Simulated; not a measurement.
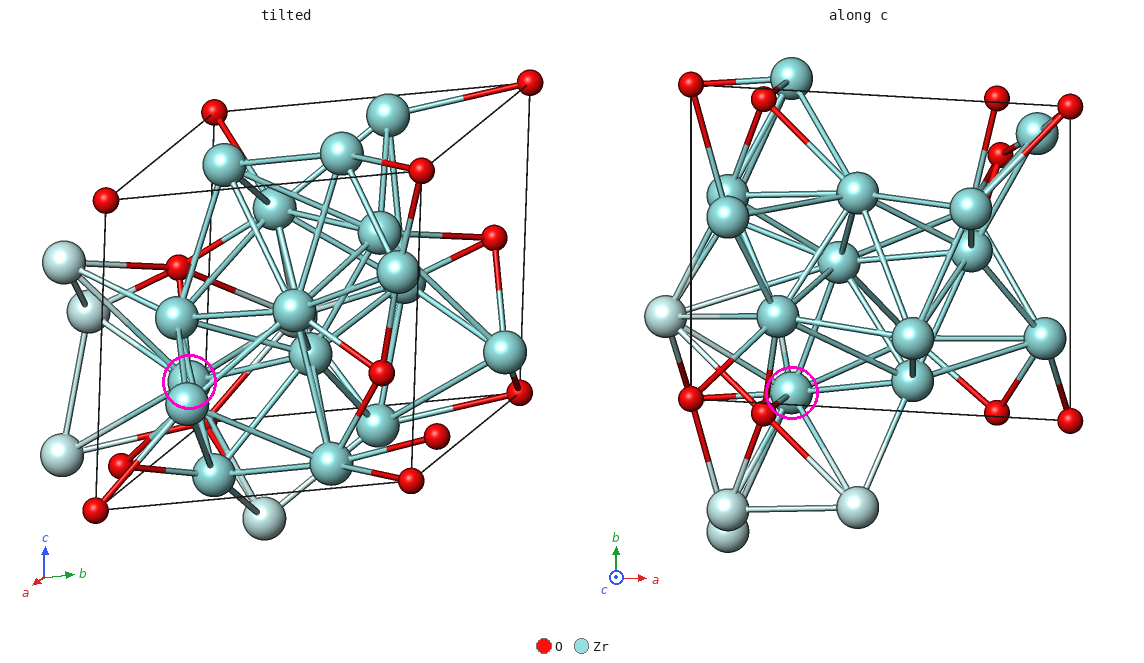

Ball-and-stick representation of a periodic structure, projected slightly off an axis and along the c axis. Atoms at the boundary of the simulation cell (the box) are drawn once for each face, edge or corner they touch. The neighbours of the ringed atom that lie outside the box are added in fainter colours.

The cell is given by a = 7.82 Å, b = 6.50 Å, c = 6.24 Å, α = 81.36°, β = 96.92°, γ = 94.30°.

Pairs joined by sticks: O–Zr up to 3.08 Å, Zr–Zr up to 3.73 Å (cut-off distances).

The composition is Zr₃O.

### Would you call this structure ordered?

No. The atoms show no order inside the cell (space group P1); it is a periodic model of a disordered solid.

### Name the atom inside the ring and give its neighbours.

It is a zirconium atom, bonded to eight Zr and two O (about 2.9 to 3.6 Å to Zr, 2.3 Å to O).

Provenance: a made-up disordered cell; not relaxed. The program was used for an electronic-structure calculation on it.

At this level of theory the cell isn't at rest (force components up to 6.1 eV/Å), so its distances can differ from those at equilibrium, the more so the softer the solid.

Time and hardware: the run behind this (16 atoms in its input) took 1.9 min (wall time) on 2 threads (processor not recorded). The program was a development build.
